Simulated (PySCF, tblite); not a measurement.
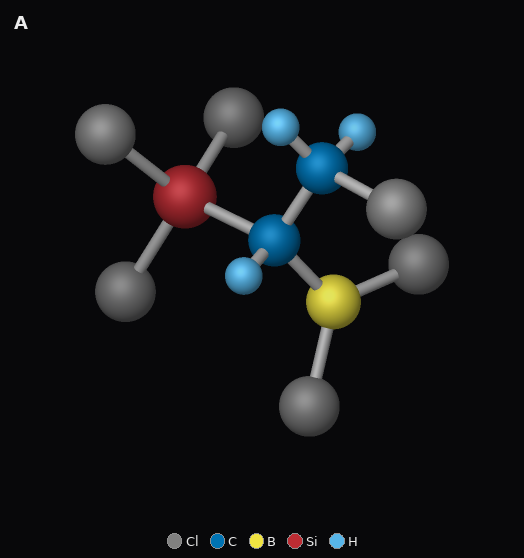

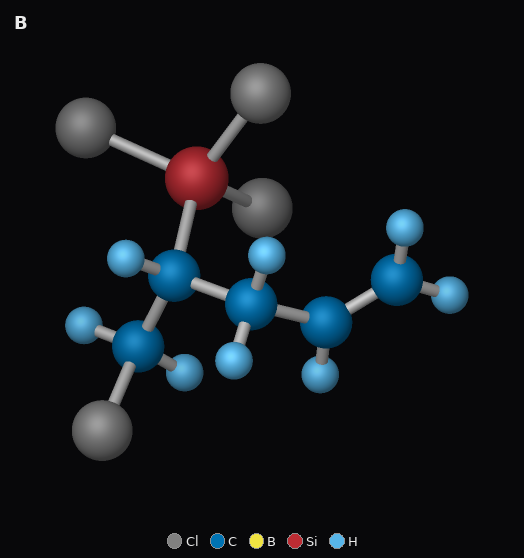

Two related species, optimised with GFN2-xTB; properties computed with PySCF 2.14.0. Both: charge 0, singlet.

Question. What are A and B?

Answer. A is C2H3BCl6Si (ClC[C@H](B(Cl)Cl)[Si](Cl)(Cl)Cl), B is C5H8Cl4Si (C=CC[C@H](CCl)[Si](Cl)(Cl)Cl).

Compare them. With PBE0/pcSseg-1: dipole moment (D), HOMO–LUMO gap (eV), HOMO energy (Kohn–Sham orbital) (eV), shielding of Si (ppm), Hirshfeld charge of Si (e), IAO charge of Si (e). With GFN2-xTB: mean Si–C length (Å), mean Si–Cl length (Å).

| quantity | A | B |
| --- | --- | --- |
| dipole moment (D) | 1.16 | 0.70 |
| HOMO–LUMO gap (eV) | 6.90 | 7.55 |
| HOMO energy (Kohn–Sham orbital) (eV) | −8.79 | −7.78 |
| shielding of Si (ppm) | 331.3 | 322.9 |
| Hirshfeld charge of Si (e) | 0.37 | 0.37 |
| IAO charge of Si (e) | 1.05 | 1.04 |
| mean Si–C length (Å) | 1.935 | 1.925 |
| mean Si–Cl length (Å) | 2.013 | 2.020 |

Each is one conformer, and GFN2-xTB frequency runs at these geometries show minima.

The geometry is semi-empirical. Around B, Si such bond lengths and angles can be off by a tenth of an ångström or more and by several degrees, and values that hang on the shape move with them.

Wall times with 13 to 18 atoms in the input: PBE0/pcSseg-1 NMR shielding in PySCF (2 runs), 1.9 to 2 min each. They ran on one thread of Arm Neoverse N1 or Arm Neoverse V1. The hosts were shared with other jobs.
